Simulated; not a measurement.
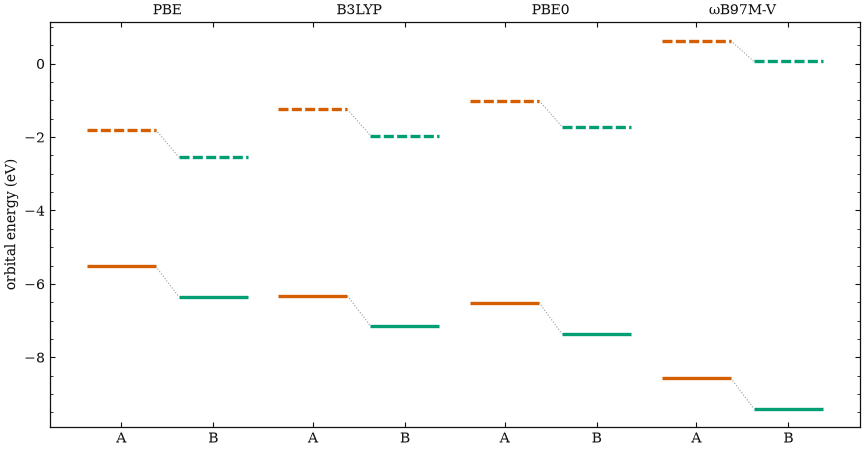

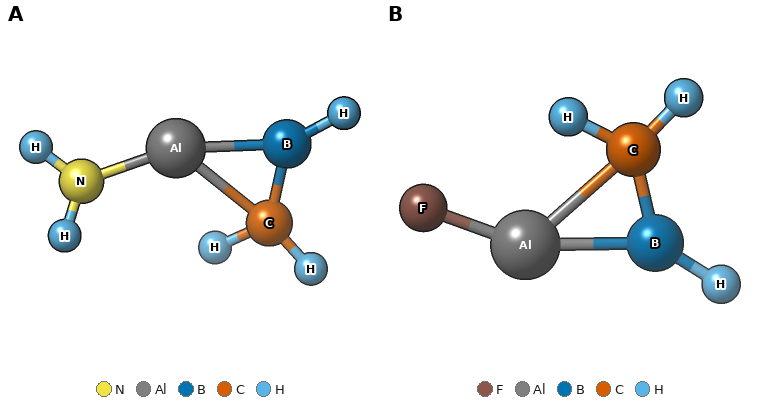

One change: A, CH₅AlBN (SMILES [NH2][Al]1[BH][CH2]1), becomes B, CH₃AlBF (SMILES [F][Al]1[BH][CH2]1). NH₂ on Al is replaced by F. HOMO (solid) and LUMO (dashed) computed in def2-TZVPP at PBE0-D4/def2-TZVP geometries, both minima by their frequencies, gas phase. Empty levels above zero depend strongly on the basis.

> What does the change do to HOMO and LUMO?

PBE: the HOMO falls by 0.82 eV, the LUMO falls by 0.75 eV, and the separation goes from 3.73 to 3.80 eV. B3LYP: the HOMO falls by 0.82 eV, the LUMO falls by 0.71 eV, and the separation goes from 5.08 to 5.18 eV. PBE0: the HOMO falls by 0.86 eV, the LUMO falls by 0.71 eV, and the separation goes from 5.50 to 5.65 eV. ωB97M-V: the HOMO falls by 0.83 eV, the LUMO falls by 0.56 eV, and the separation goes from 9.19 to 9.46 eV.

> Do the functionals agree on the effect?

They agree on the direction for both levels; the HOMO shift lies between −0.86 and −0.82 eV and the LUMO shift between −0.75 and −0.56 eV, while the separations themselves differ by up to 5.7 eV between functionals.
